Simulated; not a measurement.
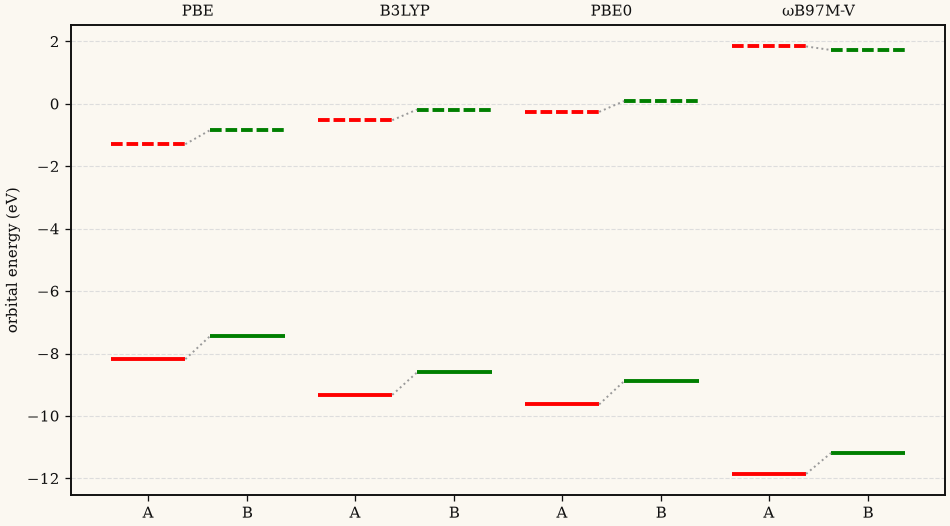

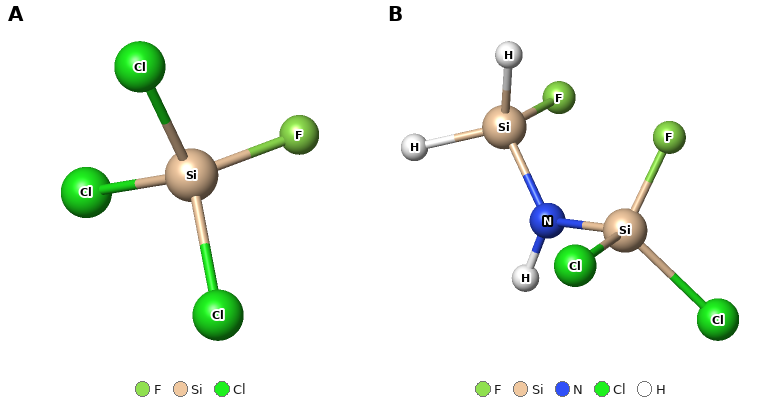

One change: A, SiCl₃F (SMILES F[Si](Cl)(Cl)Cl), becomes B, Si₂NH₃Cl₂F₂ (SMILES F[SiH2]N[Si](F)(Cl)Cl). Cl on Si is replaced by SiNH₃F (bound through N). HOMO (solid) and LUMO (dashed) computed in def2-TZVPP at PBE0-D4/def2-TZVP geometries, both minima by their frequencies, gas phase. Empty levels above zero depend strongly on the basis.

Q: What does the change do to HOMO and LUMO?

A: PBE: the HOMO rises by 0.74 eV, the LUMO rises by 0.45 eV, and the separation goes from 6.89 to 6.60 eV. B3LYP: the HOMO rises by 0.72 eV, the LUMO rises by 0.34 eV, and the separation goes from 8.80 to 8.42 eV. PBE0: the HOMO rises by 0.74 eV, the LUMO rises by 0.35 eV, and the separation goes from 9.37 to 8.98 eV. ωB97M-V: the HOMO rises by 0.67 eV, the LUMO falls by 0.11 eV, and the separation goes from 13.70 to 12.91 eV.

Q: Do the functionals agree on the effect?

A: Not on every direction; the HOMO shift lies between 0.67 and 0.74 eV and the LUMO shift between −0.11 and 0.45 eV, while the separations themselves differ by up to 6.8 eV between functionals.

Note: one conformer of each flexible molecule.
